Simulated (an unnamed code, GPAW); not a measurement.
**octane-1,8-dithiol between two Ag chains: relaxation, then transmission at several levels**

How well does octane-1,8-dithiol between two Ag chains conduct once its atoms have relaxed, and how much do cheaper levels lose?

Calculated with GPAW 26.7.0 and the unnamed code; unnamed-code plane waves; relaxation of the junction with the lead ends held; PAW set soft_1, in the first sound run; inputs show where later runs differ.

**1. Starting point**

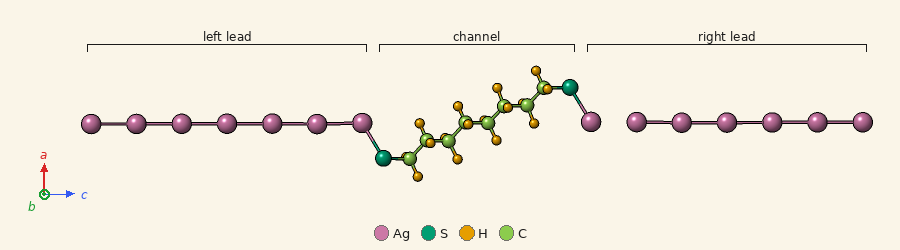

The starting structure, seen from the side, with the c axis across the page (silver pink, sulfur teal, hydrogen orange, carbon green).

The cell holds 40 atoms: 14 Ag, 2 S, 16 H and 8 C. Cell: a = 12.661 Å, b = 9.598 Å, c = 47.999 Å, α = 90.0°, β = 90.0°, γ = 90.0°. Regions: left lead, 7 atoms (7 Ag); channel, 26 atoms (2 S, 16 H and 8 C); right lead, 7 atoms (7 Ag). Vacuum lies along a and b. The structure is stacked along c, and the current runs across the ab planes.

**2. Relaxing the atoms**

Transmission follows bond lengths closely, so the atoms between the held lead ends are relaxed first, from a slightly shaken start that lets symmetry break.

input.yaml

```yaml
crystal:
  lattice:
    - [12.6606483289, 0.0, 0.0]
    - [0.0, 9.5978701865, 0.0]
    - [0.0, 0.0, 47.9992297826]
  atoms:
    - { symbol: Ag, position: [0.5, 0.5, 0.027708778] }
    - { symbol: Ag, position: [0.5, 0.5, 0.0831263339] }
    - { symbol: Ag, position: [0.5, 0.5, 0.1385438898] }
    - { symbol: Ag, position: [0.5, 0.5, 0.1939614457] }
    - { symbol: Ag, position: [0.5, 0.5, 0.2493790016] }
    - { symbol: Ag, position: [0.4972937587, 0.4966575817, 0.304323264] }
    - { symbol: Ag, position: [0.5018213715, 0.4967557319, 0.3595728304] }
    - { symbol: S, position: [0.3399681693, 0.5797981853, 0.384039479] }
    - { symbol: H, position: [0.3418884572, 0.3801659584, 0.4157276791] }
    - { symbol: C, position: [0.3357531403, 0.4903252071, 0.4179481432] }
    - { symbol: H, position: [0.2535365067, 0.5126906879, 0.4273493117] }
    - { symbol: H, position: [0.5002359463, 0.5294474114, 0.4292938355] }
    - { symbol: C, position: [0.4226176359, 0.548827195, 0.4376746619] }
    - { symbol: H, position: [0.41133026, 0.6601725267, 0.4399392276] }
    - { symbol: H, position: [0.4286737582, 0.3652479777, 0.4636427722] }
    - { symbol: C, position: [0.416813254, 0.481187527, 0.4656338398] }
    - { symbol: H, position: [0.3329855947, 0.4967860422, 0.476351237] }
    - { symbol: H, position: [0.5786149657, 0.5178985546, 0.4765068024] }
    - { symbol: C, position: [0.504156853, 0.5326520778, 0.4854475038] }
    - { symbol: H, position: [0.4975263666, 0.6499001787, 0.4864206768] }
    - { symbol: H, position: [0.5092683802, 0.3585474746, 0.5118477359] }
    - { symbol: C, position: [0.4994197585, 0.4626879638, 0.5143646772] }
    - { symbol: H, position: [0.4199475166, 0.4821166355, 0.5242660912] }
    - { symbol: H, position: [0.6627841475, 0.5043735016, 0.5248541962] }
    - { symbol: C, position: [0.5785998101, 0.5221583935, 0.5326621821] }
    - { symbol: H, position: [0.5739366478, 0.6340338974, 0.535302868] }
    - { symbol: H, position: [0.5877389863, 0.3343981969, 0.5595712334] }
    - { symbol: C, position: [0.5808144437, 0.4485870309, 0.5624565684] }
    - { symbol: H, position: [0.4971182735, 0.4715792128, 0.5704788033] }
    - { symbol: H, position: [0.7409001129, 0.4829955242, 0.572662989] }
    - { symbol: C, position: [0.6627369816, 0.5061268546, 0.5816151986] }
    - { symbol: H, position: [0.6585874471, 0.6221962136, 0.5842128241] }
    - { symbol: S, position: [0.6625353886, 0.4272408093, 0.6152837419] }
    - { symbol: Ag, position: [0.5044558093, 0.4970023499, 0.6397002281] }
    - { symbol: Ag, position: [0.5030749196, 0.5022571298, 0.6955099943] }
    - { symbol: Ag, position: [0.5, 0.5, 0.7506209984] }
    - { symbol: Ag, position: [0.5, 0.5, 0.8060385543] }
    - { symbol: Ag, position: [0.5, 0.5, 0.8614561102] }
    - { symbol: Ag, position: [0.5, 0.5, 0.9168736661] }
    - { symbol: Ag, position: [0.5, 0.5, 0.972291222] }
kpoints:
  mp_grid: { grid: [1, 1, 2] }
hamiltonian:
  xc: pbe
  pseudopotentials: { kind: paw, paw: { folder: soft_1 } }
scf:
  occupations: { method: fermi_dirac, width: 0.1 }
relax:
  f_tol: 0.03
  max_steps: 80
  constraints: [{ sites: [0, 1, 2, 3, 4, 35, 36, 37, 38, 39] }]
```

Run with:

```sh
$ dft run input.yaml --threads 4 --pin off --max-ram 8192MiB --backend cpu --events-out ev --progress --plain --runs-dir out
```

Numbers of over 12 decimals in the logs are rounded to 6 here.

The program printed:

```text
Engine: dft, x86_64-unknown-linux-gnu
Pseudopotentials: kind: paw
Pseudopotential: Ag, paw, valence charge 19, recommended cutoff 420 eV (normal), soft_1/Ag.paw
Pseudopotential: S, paw, valence charge 6, recommended cutoff 420 eV (normal), soft_1/S.paw
Pseudopotential: H, paw, valence charge 1, recommended cutoff 420 eV (normal), soft_1/H.paw
Pseudopotential: C, paw, valence charge 4, recommended cutoff 420 eV (normal), soft_1/C.paw
Functional definition: PBE
  parameter kappa = 0.804
  parameter beta = 0.066725
  exchange = pbe_x(kappa = kappa, mu = beta*pi^2/3)
  correlation = pbe_c(beta = beta)
Crystal: 40 atoms, lattice volume = 5832.639 Å³
Basis set: ecut = 420 eV, 113927 PW (Γ), exchange–correlation on 180×144×648 points (8 copies of the dense FFT grid, shifted against one another)
Bands: 203, of which v1, the nominal top of the filled ones, is band 163 counted from 1 (162 counted from 0)
Symmetry: 1 space group operations
Space group: P1 (ITA 1), of the structure as read, at distance tolerance 1.8e-4 Å
k-points: 2
Non-local potential: Ag, projectors of the file, l = 0: 3, l = 1: 2, l = 2: 2, l = 3: 1
Non-local potential: S, projectors of the file, l = 0: 2, l = 1: 2, l = 2: 1
Non-local potential: H, projectors of the file, l = 0: 2, l = 1: 1
Non-local potential: C, projectors of the file, l = 0: 2, l = 1: 2, l = 2: 1
PAW form: soft (Blöchl's): semilocal exchange-correlation on the pseudo side does not see the compensation charge
PAW one-centre angular grid: Ag, 590 points (default); XC on 64 Gauss nodes
PAW one-centre angular grid: S, 110 points (default); XC on 64 Gauss nodes
PAW one-centre angular grid: H, 110 points (default); XC on 64 Gauss nodes
PAW one-centre angular grid: C, 110 points (default); XC on 64 Gauss nodes
Initial density: superposition of atomic densities (neutral atoms: chi_scale 0, normalization atom)
Initial wavefunctions: pseudopotential atomic-orbital guess
Functional: x = pbe(κ = 0.804, μ = 0.219515), c = pbe(β = 0.066725)
SCF iter   1: F=—  HF=-110333.415488 eV  |F-HF|=—  |Δ(HF+E_count)|=         —  Δρ=2.39e-2  dr2=4.74e1  ethr=3.10e-3  ⟨swp⟩=8.5  Hψ=1937  notcnv=0  defer=35
preconditioner: auto → LDOS  [insulator: Δε(μ)=0.322 eV  Ē_g=7.627 eV  σ=0.100 eV  W_gap=0.67  n_scr=498 (ndim 8)  ℏωp=6.9 eV  f_vac=0.804  D(μ)=5.95/eV (n_scr^D=6)  ε∞_Penn≈1.8  β→1.0]
SCF iter   2: F=—  HF=-110357.423809 eV  |F-HF|=—  |Δ(HF+E_count)|=    2.40e1  Δρ=3.85e-2  dr2=4.80e2  ethr=3.10e-3  ⟨swp⟩=6.0  Hψ=1032  notcnv=0  defer=48  recentre
SCF iter   3: F=—  HF=-110321.529655 eV  |F-HF|=—  |Δ(HF+E_count)|=    3.59e1  Δρ=1.07e-2  dr2=1.27e1  ethr=3.10e-3  ⟨swp⟩=5.5  Hψ=1030  notcnv=0  defer=32
SCF iter   4: F=—  HF=-110318.780529 eV  |F-HF|=—  |Δ(HF+E_count)|=    2.75e0  Δρ=4.39e-3  dr2=3.04e0  ethr=3.10e-3  ⟨swp⟩=4.0  Hψ=949  notcnv=0  defer=46
SCF iter   5: F=—  HF=-110318.028828 eV  |F-HF|=—  |Δ(HF+E_count)|=   7.52e-1  Δρ=1.53e-3  dr2=1.12e0  ethr=9.33e-4  ⟨swp⟩=3.0  Hψ=730  notcnv=0  defer=47
SCF iter   6: F=—  HF=-110317.864555 eV  |F-HF|=—  |Δ(HF+E_count)|=   1.64e-1  Δρ=1.08e-3  dr2=5.29e-1  ethr=3.42e-4  ⟨swp⟩=2.0  Hψ=474  notcnv=0  defer=50
SCF iter   7: F=—  HF=-110317.710568 eV  |F-HF|=—  |Δ(HF+E_count)|=   1.54e-1  Δρ=6.80e-4  dr2=9.96e-2  ethr=1.62e-4  ⟨swp⟩=4.0  Hψ=1060  notcnv=0  defer=51
SCF iter   8: F=—  HF=-110317.680097 eV  |F-HF|=—  |Δ(HF+E_count)|=   3.05e-2  Δρ=4.06e-4  dr2=5.43e-2  ethr=3.05e-5  ⟨swp⟩=3.0  Hψ=689  notcnv=0  defer=52
SCF iter   9: F=—  HF=-110317.681464 eV  |F-HF|=—  |Δ(HF+E_count)|=   1.37e-3  Δρ=2.92e-4  dr2=2.42e-2  ethr=1.67e-5  ⟨swp⟩=2.0  Hψ=536  notcnv=0  defer=52
SCF iter  10: F=—  HF=-110317.672791 eV  |F-HF|=—  |Δ(HF+E_count)|=   8.67e-3  Δρ=8.82e-5  dr2=1.90e-3  ethr=7.43e-6  ⟨swp⟩=2.0  Hψ=560  notcnv=0  defer=52
SCF iter  11: F=—  HF=-110317.673061 eV  |F-HF|=—  |Δ(HF+E_count)|=   2.70e-4  Δρ=2.92e-5  dr2=5.15e-5  ethr=5.83e-7  ⟨swp⟩=2.0  Hψ=597  notcnv=0  defer=51
SCF iter  12: F=-110317.673067 eV  HF=-110317.673065 eV  |F-HF|=1.33e-6  |Δ(HF+E_count)|=   4.77e-6  Δρ=1.09e-5  dr2=9.67e-6  ethr=6.90e-9  ⟨swp⟩=5.0  Hψ=1488  notcnv=0
SCF 1 converged in 12 iterations: F = -110317.673067 eV  dr2 = 9.67e-6
  greatest PAW one-centre occupation: 1.001 electrons in one spin orbital (limit 2), on the Ag atom at site 33 (counted from 0), in its partial waves of l = 0
relax step   1: F+E_penalty+E_count = -110317.67306661 eV  Δ(F+E_penalty+E_count) = +0.000e0 eV  max|allowed force component| = 3.657e0 eV/Å  Δτ_max = 0.0000 Å  (12 SCF iters, dr2 threshold 2.25e-5 eV, accepted)
Initial density: handed on by an earlier stage of this run
Initial wavefunctions: those handed on with the density
iter 1 solved again at ethr=2.01e-4 eV; its pass at ethr=3.10e-3 eV (dr2=6.54e-1 eV) is discarded
SCF iter   1: F=—  HF=-110318.631543 eV  |F-HF|=—  |Δ(HF+E_count)|=         —  Δρ=4.44e-3  dr2=6.59e-1  ethr=2.01e-4  ⟨swp⟩=1.0  Hψ=1780  notcnv=0  defer=53
preconditioner: auto → LDOS  [insulator: Δε(μ)=0.317 eV  Ē_g=7.720 eV  σ=0.100 eV  W_gap=0.66  n_scr=498 (ndim 8)  ℏωp=7.1 eV  f_vac=0.824  D(μ)=7.01/eV (n_scr^D=6)  ε∞_Penn≈1.8  β→1.0]
SCF iter   2: F=—  HF=-110318.597042 eV  |F-HF|=—  |Δ(HF+E_count)|=   3.45e-2  Δρ=1.84e-3  dr2=2.77e-1  ethr=2.01e-4  ⟨swp⟩=3.0  Hψ=670  notcnv=0  defer=53
SCF iter   3: F=—  HF=-110318.522119 eV  |F-HF|=—  |Δ(HF+E_count)|=   7.49e-2  Δρ=7.69e-4  dr2=4.88e-2  ethr=8.48e-5  ⟨swp⟩=3.0  Hψ=766  notcnv=0  defer=54
SCF iter   4: F=—  HF=-110318.510164 eV  |F-HF|=—  |Δ(HF+E_count)|=   1.20e-2  Δρ=1.48e-4  dr2=1.49e-3  ethr=1.50e-5  ⟨swp⟩=2.5  Hψ=565  notcnv=0  defer=54
SCF iter   5: F=—  HF=-110318.510027 eV  |F-HF|=—  |Δ(HF+E_count)|=   1.37e-4  Δρ=5.12e-5  dr2=2.21e-4  ethr=4.59e-7  ⟨swp⟩=3.0  Hψ=745  notcnv=0  defer=54
SCF iter   6: F=-110318.510074 eV  HF=-110318.510043 eV  |F-HF|=3.05e-5  |Δ(HF+E_count)|=   1.65e-5  Δρ=1.56e-5  dr2=1.81e-5  ethr=3.07e-8  ⟨swp⟩=3.0  Hψ=1492  notcnv=0
SCF 2 converged in 6 iterations: F = -110318.510074 eV  dr2 = 1.81e-5
  greatest PAW one-centre occupation: 1.001 electrons in one spin orbital (limit 2), on the Ag atom at site 6 (counted from 0), in its partial waves of l = 0
relax step   2: F+E_penalty+E_count = -110318.51007397 eV  Δ(F+E_penalty+E_count) = -8.370e-1 eV  max|allowed force component| = 1.278e0 eV/Å  Δτ_max = 0.1681 Å  (6 SCF iters, dr2 threshold 1.00e-4 eV, accepted)
SCF iter   1: F=—  HF=-110318.723357 eV  |F-HF|=—  |Δ(HF+E_count)|=         —  Δρ=1.88e-3  dr2=1.55e-1  ethr=7.41e-4  ⟨swp⟩=6.0  Hψ=1162  notcnv=0  defer=39
[...]
relax step  25: F+E_penalty+E_count = -110319.31502739 eV  Δ(F+E_penalty+E_count) = -2.174e-3 eV  max|allowed force component| = 3.035e-2 eV/Å  Δτ_max = 0.0627 Å  (7 SCF iters, dr2 threshold 2.12e-6 eV, accepted)
SCF iter   1: F=—  HF=-110319.329257 eV  |F-HF|=—  |Δ(HF+E_count)|=         —  Δρ=1.72e-3  dr2=8.23e-2  ethr=2.59e-4  ⟨swp⟩=4.5  Hψ=945  notcnv=0  defer=49
preconditioner: auto → LDOS  [insulator: Δε(μ)=0.277 eV  Ē_g=7.695 eV  σ=0.100 eV  W_gap=0.58  n_scr=498 (ndim 8)  ℏωp=7.1 eV  f_vac=0.824  D(μ)=9.02/eV (n_scr^D=14)  ε∞_Penn≈1.9  β→1.0]
SCF iter   2: F=—  HF=-110319.319287 eV  |F-HF|=—  |Δ(HF+E_count)|=   9.97e-3  Δρ=4.36e-4  dr2=1.63e-2  ethr=2.52e-5  ⟨swp⟩=3.0  Hψ=797  notcnv=0  defer=49
SCF iter   3: F=—  HF=-110319.315612 eV  |F-HF|=—  |Δ(HF+E_count)|=   3.67e-3  Δρ=1.70e-4  dr2=2.37e-3  ethr=5.00e-6  ⟨swp⟩=3.0  Hψ=756  notcnv=0  defer=49
SCF iter   4: F=—  HF=-110319.315170 eV  |F-HF|=—  |Δ(HF+E_count)|=   4.42e-4  Δρ=5.20e-5  dr2=1.87e-4  ethr=7.27e-7  ⟨swp⟩=3.0  Hψ=642  notcnv=0  defer=49
SCF iter   5: F=—  HF=-110319.315239 eV  |F-HF|=—  |Δ(HF+E_count)|=   6.81e-5  Δρ=3.29e-5  dr2=7.18e-5  ethr=5.74e-8  ⟨swp⟩=3.0  Hψ=697  notcnv=0  defer=49
SCF iter   6: F=—  HF=-110319.315708 eV  |F-HF|=—  |Δ(HF+E_count)|=   4.70e-4  Δρ=8.58e-6  dr2=5.79e-6  ethr=2.20e-8  ⟨swp⟩=2.0  Hψ=644  notcnv=0  defer=49
SCF iter   7: F=—  HF=-110319.315718 eV  |F-HF|=—  |Δ(HF+E_count)|=   9.57e-6  Δρ=3.48e-6  dr2=9.00e-7  ethr=1.78e-9  ⟨swp⟩=2.0  Hψ=570  notcnv=0  defer=49
SCF iter   8: F=—  HF=-110319.315720 eV  |F-HF|=—  |Δ(HF+E_count)|=   1.90e-6  Δρ=1.51e-6  dr2=2.36e-7  ethr=2.76e-10  ⟨swp⟩=2.0  Hψ=642  notcnv=0  defer=49
SCF iter   9: F=-110319.315720 eV  HF=-110319.315720 eV  |F-HF|=1.20e-7  |Δ(HF+E_count)|=   1.51e-8  Δρ=7.99e-7  dr2=7.23e-8  ethr=3.07e-11  ⟨swp⟩=5.0  Hψ=1458  notcnv=0
SCF 26 converged in 9 iterations: F = -110319.315720 eV  dr2 = 7.23e-8
relax step  26: F+E_penalty+E_count = -110319.31571987 eV  Δ(F+E_penalty+E_count) = -6.925e-4 eV  max|allowed force component| = 1.521e-2 eV/Å  Δτ_max = 0.0524 Å  (9 SCF iters, accepted)
SCF converged after 9 iterations
Free energy (F): -110319.315720 eV
Harris-Foulkes:  -110319.315720 eV  (|F-HF|=1.20e-7)
Internal energy: -110319.010503 eV  (E = F + TS)
E sigma→0 (E₀):  -110319.163112 eV
Entropy (-TS):   -0.305217 eV (-7.630 meV/atom)
Fermi energy:    -3.832389 eV
--- Per-component energies (eV) ---
  E_band       = -9131.638282
  E_kinetic    = 7706.617406
  E_local      = -119301.824559  (includes V_loc(G=0)·N_el)
  E_nonlocal   = 727.770200
  E_hartree    = 56248.344542
  E_xc         = -2894.332631
  E_vxc        = -3587.954144  (∫ρ·V_xc dr)
  E_paw        = -57445.230138  (= ΣΔE_a)
  E_vpaw       = -7172.915943  (= ΣTr[D̂ρ^β])
  E_aug_tail   = -0.011889  (compensation charges beyond the density's cutoff)
  E_ewald      = 4639.656565
  E_smearing   = -0.305217  (= −TS)
  E_closure    = -0.000000  (closes the sum)
  Σ components = -110319.315720   (vs F -110319.315720, Δ=0.00e0)
--- Forces (eV/Å), atoms counted from 1 ---
  atom   1  Ag    -0.00065748    -0.00015798     0.02877861
  atom   2  Ag     0.00081677     0.00025287    -0.03684801
  atom   3  Ag     0.01827367     0.00436927     0.05710944
  atom   4  Ag    -0.04630494    -0.01270356    -0.07594057
  atom   5  Ag     0.02937570     0.00775499     0.25667736
  atom   6  Ag     0.00336564     0.00298508     0.00055457
  atom   7  Ag    -0.00477141    -0.00282074    -0.00549680
  atom   8  S      0.00648975     0.01057501    -0.00564034
  atom   9  H      0.00088856     0.00073099     0.00030225
  atom  10  C     -0.00481529    -0.01521088     0.00193342
  atom  11  H     -0.00229477     0.00095494    -0.00055636
  atom  12  H      0.00218194     0.00041369    -0.00075608
  atom  13  C     -0.00045644     0.00661397     0.00709558
  atom  14  H     -0.00169977    -0.00030249    -0.00121091
  atom  15  H     -0.00214216     0.00395479     0.00154178
  atom  16  C     -0.00067570    -0.00769637    -0.00387655
  atom  17  H      0.00288841     0.00035767     0.00040578
  atom  18  H     -0.00240978     0.00008682    -0.00058765
  atom  19  C      0.00041838     0.00721310     0.00165486
  atom  20  H      0.00121395    -0.00350193    -0.00161026
  atom  21  H     -0.00134475     0.00362294     0.00160481
  atom  22  C     -0.00009019    -0.00687317    -0.00217069
  atom  23  H      0.00247954     0.00003001     0.00057973
  atom  24  H     -0.00317634    -0.00035541    -0.00058836
  atom  25  C      0.00029665     0.00692381     0.00276750
  atom  26  H      0.00221174    -0.00424136    -0.00143782
  atom  27  H      0.00167023     0.00078750     0.00133293
  atom  28  C      0.00137683    -0.00455021    -0.00811471
  atom  29  H     -0.00197045    -0.00042520     0.00090083
  atom  30  H      0.00140505    -0.00072221    -0.00012432
  atom  31  C      0.00458589     0.01073100    -0.00068837
  atom  32  H     -0.00083922    -0.00108454    -0.00034402
  atom  33  S     -0.00633060    -0.00814627     0.00431220
  atom  34  Ag     0.00364436     0.00258962     0.00678760
  atom  35  Ag    -0.00203827    -0.00267011     0.00021015
  atom  36  Ag    -0.02954018    -0.00787657    -0.25519801
  atom  37  Ag     0.04634845     0.01292322     0.07553906
  atom  38  Ag    -0.01820458    -0.00443456    -0.05690773
  atom  39  Ag    -0.00082041    -0.00025778     0.03675457
  atom  40  Ag     0.00065503     0.00016064    -0.02874655
  max |Σ_I F_I| component: 3.78e-6 eV/Å
--- Relaxed structure (26 steps of the walk, 26 accepted, 0 SCFs on fresh bases) ---
  F+E_penalty+E_count = -110319.31571987 eV   max|allowed force component| = 1.521e-2 eV/Å
  atoms:
    - { symbol: Ag, position: [0.5, 0.5, 0.027709] }
    - { symbol: Ag, position: [0.5, 0.5, 0.0831263339] }
    - { symbol: Ag, position: [0.5, 0.5, 0.1385438898] }
    - { symbol: Ag, position: [0.5, 0.5, 0.193961] }
    - { symbol: Ag, position: [0.5, 0.5, 0.249379] }
    - { symbol: Ag, position: [0.365762, 0.458494, 0.290528] }
    - { symbol: Ag, position: [0.493242, 0.522036, 0.333003] }
    - { symbol: S, position: [0.525139, 0.619412, 0.377260] }
    - { symbol: H, position: [0.540816, 0.402333, 0.403120] }
    - { symbol: C, position: [0.493960, 0.497845, 0.405695] }
    - { symbol: H, position: [0.410114, 0.469013, 0.404201] }
    - { symbol: H, position: [0.601224, 0.596117, 0.434638] }
    - { symbol: C, position: [0.517123, 0.567004, 0.433869] }
    - { symbol: H, position: [0.472367, 0.665202, 0.435192] }
    - { symbol: H, position: [0.534501, 0.376031, 0.457667] }
    - { symbol: C, position: [0.490158, 0.474731, 0.459078] }
    - { symbol: H, position: [0.405821, 0.446094, 0.458276] }
    - { symbol: H, position: [0.598444, 0.572890, 0.487949] }
    - { symbol: C, position: [0.513982, 0.544865, 0.487170] }
    - { symbol: H, position: [0.470283, 0.644143, 0.488400] }
    - { symbol: H, position: [0.530285, 0.355851, 0.511421] }
    - { symbol: C, position: [0.486589, 0.455131, 0.512652] }
    - { symbol: H, position: [0.402126, 0.427109, 0.511873] }
    - { symbol: H, position: [0.594762, 0.553861, 0.541550] }
    - { symbol: C, position: [0.510419, 0.525258, 0.540744] }
    - { symbol: H, position: [0.466094, 0.623973, 0.542155] }
    - { symbol: H, position: [0.528159, 0.334756, 0.564622] }
    - { symbol: C, position: [0.483426, 0.432972, 0.565948] }
    - { symbol: H, position: [0.399318, 0.403897, 0.565179] }
    - { symbol: H, position: [0.590447, 0.530991, 0.595614] }
    - { symbol: C, position: [0.506610, 0.502098, 0.594125] }
    - { symbol: H, position: [0.459701, 0.597550, 0.596720] }
    - { symbol: S, position: [0.475579, 0.380343, 0.622541] }
    - { symbol: Ag, position: [0.506984, 0.477972, 0.666791] }
    - { symbol: Ag, position: [0.633722, 0.542130, 0.709377] }
    - { symbol: Ag, position: [0.5, 0.5, 0.7506209984] }
    - { symbol: Ag, position: [0.5, 0.5, 0.8060385543] }
    - { symbol: Ag, position: [0.5, 0.5, 0.8614561102] }
    - { symbol: Ag, position: [0.5, 0.5, 0.916874] }
    - { symbol: Ag, position: [0.5, 0.5, 0.972291] }
```

Wall time 24 min (4 threads of Intel Xeon Platinum 8259CL at 2.50GHz (Skylake/Cascade Lake), shared host); peak memory 6.8 GiB; 86 min of CPU time.

(Continued in part 2 of 4.)

[Logs are printed without paths, hosts, clocks, repeated set-up lines and the standing remarks that a program may print on its own settings, such as how far it seeks lower states.]

[Hosts, paths, dates, database ids (printed as entryN), source tags and the programs' standing remarks are cut or masked in the printed files.]
